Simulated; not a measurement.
# C2H4BN: shift of H7 from C4 to C2, part 4 of 4

How high is the barrier for the shift of H7 from C4 to C2? Relax the two ends, then run a nudged elastic band between them. SMILES of the start: B#CNC.

RKS BHLYP/6-31G*.

**11. What the atoms did**

One step in 15; energies are changes from step 0:

| time (fs) | T (K) | potential energy change (meV/atom) | total energy change (meV/atom) | H7–C4 (Å) | H7–C2 (Å) |
| --- | --- | --- | --- | --- | --- |
| 0.0 | 300 | 0.0 | 0.00 | 1.58 | 1.35 |
| 7.5 | 443 | -13.6 | 0.23 | 1.81 | 1.25 |
| 15.0 | 1559 | -122.0 | 0.04 | 2.52 | 1.21 |
| 22.5 | 2784 | -240.4 | 0.46 | 2.79 | 0.96 |
| 30.0 | 2391 | -202.6 | 0.10 | 2.84 | 1.23 |
| 37.5 | 1781 | -143.6 | -0.02 | 2.76 | 1.22 |
| 45.0 | 1173 | -83.8 | 0.78 | 2.63 | 0.95 |
| 52.5 | 3335 | -294.9 | -0.65 | 2.71 | 1.15 |
| 60.0 | 2249 | -188.8 | 0.18 | 3.01 | 1.28 |
| 67.5 | 2337 | -198.7 | -1.24 | 2.65 | 1.05 |
| 75.0 | 1904 | -156.9 | -1.36 | 2.32 | 1.06 |
| 82.5 | 2196 | -183.7 | 0.13 | 2.75 | 1.31 |
| 90.0 | 2600 | -223.4 | -0.48 | 3.20 | 1.10 |
| 97.5 | 2768 | -239.9 | -0.63 | 2.81 | 1.09 |
| 100.0 | 1883 | -153.7 | -0.21 | 2.46 | 1.04 |

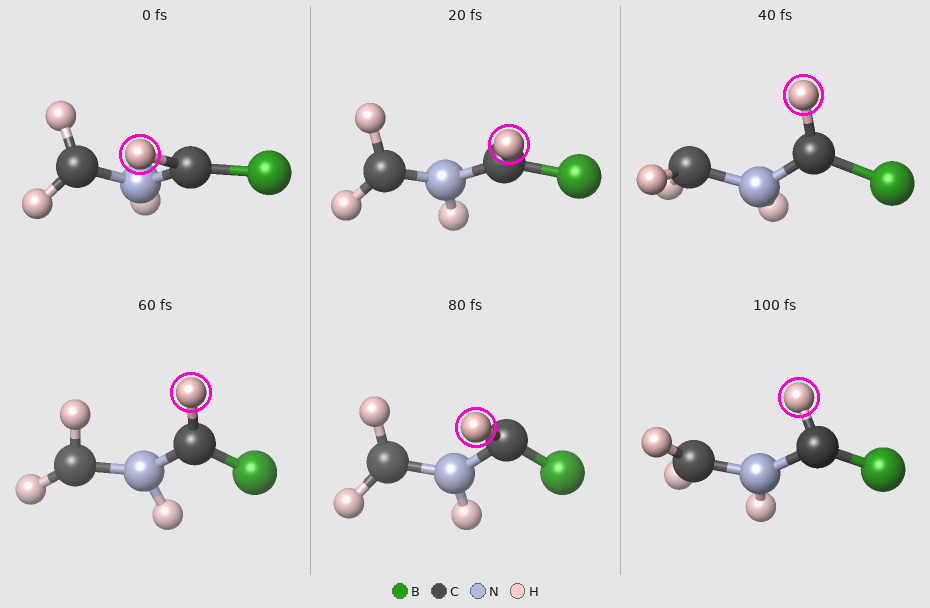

Six frames of the run, seen from a free direction. Sticks join atoms within a bonding distance in each frame.

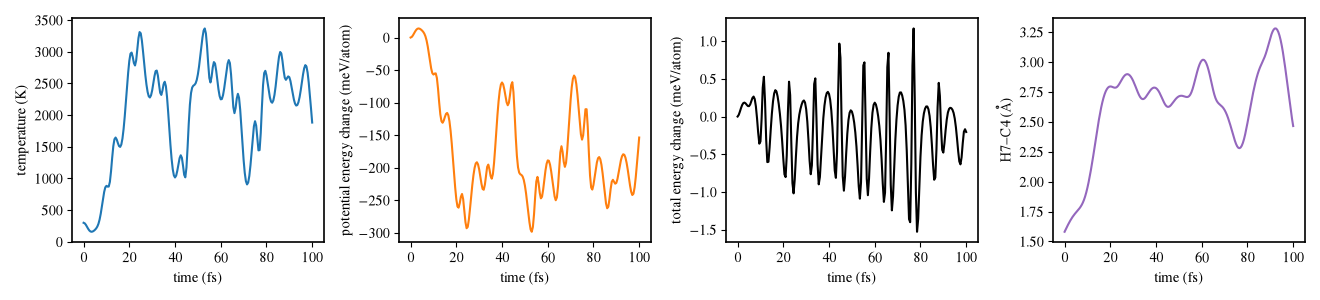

Time series of the run, each on its own scale.

The last frame stands with the bonds of end B.

**12. A trajectory let go at the top**

It starts at the highest inner image of the first converged band: 200 steps of 0.5 fs at constant energy, with velocities drawn for 100 K.

The input, input.yaml:

```yaml
crystal:
  periodic: [false, false, false]
  atoms:
    - { symbol: B, position_ang: [2.617877, -0.542211, -0.275891] }
    - { symbol: C, position_ang: [1.111272, -0.386685, 0.069022] }
    - { symbol: "N", position_ang: [0.1336, 0.249212, -0.462868] }
    - { symbol: C, position_ang: [-1.068825, -0.003608, 0.314194] }
    - { symbol: H, position_ang: [0.223599, 0.874141, -1.255953] }
    - { symbol: H, position_ang: [-1.191869, 0.787315, 1.047633] }
    - { symbol: H, position_ang: [0.134358, -0.870647, 0.862196] }
    - { symbol: H, position_ang: [-1.960012, -0.107529, -0.298332] }
basis:
  gaussian: { orbitals: "6-31G*" }
hamiltonian:
  xc: { name: BHLYP }
md:
  timestep: 0.5
  n_steps: 200
  ensemble: nve
  temperature: 100.0
  initial_velocities: maxwell_boltzmann
  seed: 11176
```

Started as:

```console
> dft run input.yaml --threads 1 --pin off --max-ram 2048MiB --backend cpu --events-out ev --progress --plain --runs-dir out
```

The program printed, shortened:

```text
Warning: RAYON_NUM_THREADS=1 ignored (pool sized by the plan → 1); use --threads N
[...]
Functional definition: BHLYP
[...]
786 factors; integrals over basis functions are off by at most 3.9e-4 eV
[...]
mean field -4294.20217661 eV, -157.8090192757 hartree, gradient 7.9e-5 eV, S^2 0.000000; 0 other end points of the search recorded, 0 dependent functions left out
[...]
reference -4294.20231577 eV, -157.8090243897 hartree; 14, 14 occupied and 54, 54 virtual orbitals, 786 factors
[...]
md step    96: t =    48.00 fs  T =  2579.7 K  F+E_penalty+E_count = -4296.12717313 eV  E_kin = 2.000714 eV  conserved = -4294.12645888 eV  (28 SCF iters)
md step    97: t =    48.50 fs  T =  2595.8 K  F+E_penalty+E_count = -4296.13947801 eV  E_kin = 2.013190 eV  conserved = -4294.12628764 eV  (28 SCF iters)
md step    98: t =    49.00 fs  T =  2610.8 K  F+E_penalty+E_count = -4296.15111723 eV  E_kin = 2.024822 eV  conserved = -4294.12629474 eV  (28 SCF iters)
```

**13. More of the same log: dynamics from the highest image of the converged band**

Output, continued, shortened:

```text
md step    99: t =    49.50 fs  T =  2624.9 K  F+E_penalty+E_count = -4296.16217891 eV  E_kin = 2.035746 eV  conserved = -4294.12643303 eV  (28 SCF iters)
[...]
md step   124: t =    62.00 fs  T =  2927.2 K  F+E_penalty+E_count = -4296.39917295 eV  E_kin = 2.270234 eV  conserved = -4294.12893939 eV  (29 SCF iters)
[...]
Atom 4 at     0.315865     0.970371    -0.629716 Å, force     0.914049     0.308601    -0.527150 eV/Å
Atom 5 at    -1.872285    -0.625572     0.232577 Å, force     0.420953    -0.082480     0.623828 eV/Å
Atom 6 at     0.999464    -0.522291     1.368195 Å, force     2.000970    -2.037188    -1.287958 eV/Å
Atom 7 at    -1.520551     1.094664    -0.497093 Å, force    -0.675104    -0.814792     0.333943 eV/Å
Dipole moment:    -1.183897     0.419030     0.270928 e Å
```

Run time: 6.7 min. Hardware: 1 thread of Arm Neoverse V1, shared host; peak memory 0.13 GiB.

**14. The trajectory**

One step in 11; energies are changes from step 0:

| time (fs) | T (K) | potential energy change (meV/atom) | total energy change (meV/atom) | H7–C4 (Å) | H7–C2 (Å) |
| --- | --- | --- | --- | --- | --- |
| 0.0 | 100 | 0.0 | 0.00 | 1.58 | 1.35 |
| 5.5 | 166 | -6.3 | 0.10 | 1.68 | 1.26 |
| 11.0 | 1313 | -117.5 | 0.02 | 2.11 | 1.02 |
| 16.5 | 2181 | -201.7 | 0.04 | 2.75 | 1.23 |
| 22.0 | 2732 | -255.2 | -0.02 | 2.85 | 1.00 |
| 27.5 | 1992 | -183.4 | 0.08 | 2.85 | 1.22 |
| 33.0 | 2328 | -216.1 | -0.02 | 2.64 | 1.01 |
| 38.5 | 1163 | -103.0 | 0.10 | 2.73 | 1.22 |
| 44.0 | 1547 | -140.2 | 0.16 | 2.74 | 0.99 |
| 49.5 | 2625 | -245.0 | -0.23 | 2.91 | 1.21 |
| 55.0 | 2259 | -209.4 | -0.01 | 2.95 | 1.01 |
| 60.5 | 2851 | -266.9 | -0.23 | 2.98 | 1.20 |
| 66.0 | 2212 | -205.3 | -0.64 | 2.54 | 1.04 |
| 71.5 | 1398 | -126.0 | -0.13 | 2.28 | 1.19 |
| 77.0 | 2218 | -206.4 | -1.03 | 2.38 | 1.05 |
| 82.5 | 2358 | -219.2 | -0.26 | 2.87 | 1.20 |
| 88.0 | 2783 | -260.7 | -0.65 | 3.12 | 1.08 |
| 93.5 | 2188 | -202.8 | -0.35 | 3.07 | 1.16 |
| 99.0 | 1926 | -177.5 | -0.48 | 2.70 | 1.09 |
| 100.0 | 1891 | -173.9 | -0.30 | 2.70 | 1.16 |

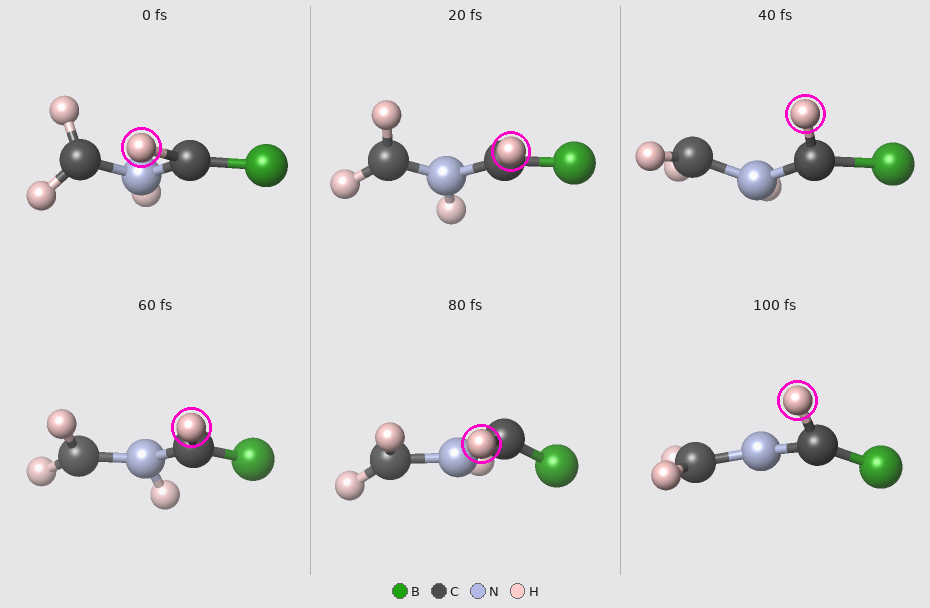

Six frames of the run, seen from a free direction. Sticks join atoms within a bonding distance in each frame.

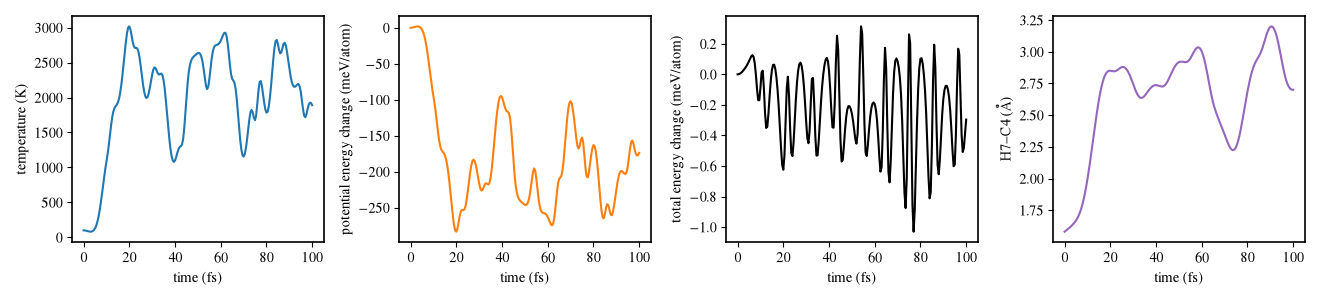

Time series of the run, each on its own scale.

The last frame stands with the bonds of end B.

**15. What came out**

What follows sums up all 4 parts.

```
                                quantity                                         value
                                   end A                      13 moves, 0.707 eV lower
                                   end B                      13 moves, 4.965 eV lower
            first band: barrier forwards                                       2.84 eV
           first band: barrier backwards                                       3.31 eV
first band: second end relative to first                                     -0.470 eV
               first band: highest image                        4 of 0 to 10, climbing
             first band: band iterations                                            18
              imaginary modes at the top                                    2040i cm⁻¹
                             second band  not converged, 60 iterations, 9 inner images
             time, first and second band                            5.9 min and 18 min
       trajectory at 300 K, after 100 fs            with the bonds of end B, at 1883 K
       trajectory at 100 K, after 100 fs            with the bonds of end B, at 1891 K
```

In words: In the first band: along this path the system climbs 2.84 eV from the first end (110 kT at 300 K). The second end lies 0.47 eV below the first, so the way back costs 3.31 eV. By distance, end A alone has C4–H7 and end B alone has C2–H7. One imaginary mode, as a first-order saddle point has. As for the second band: the largest step an iteration is set far from the usual value. Zero-point energy and entropy are left out. Tunnelling, which matters where hydrogen moves, is missing too.
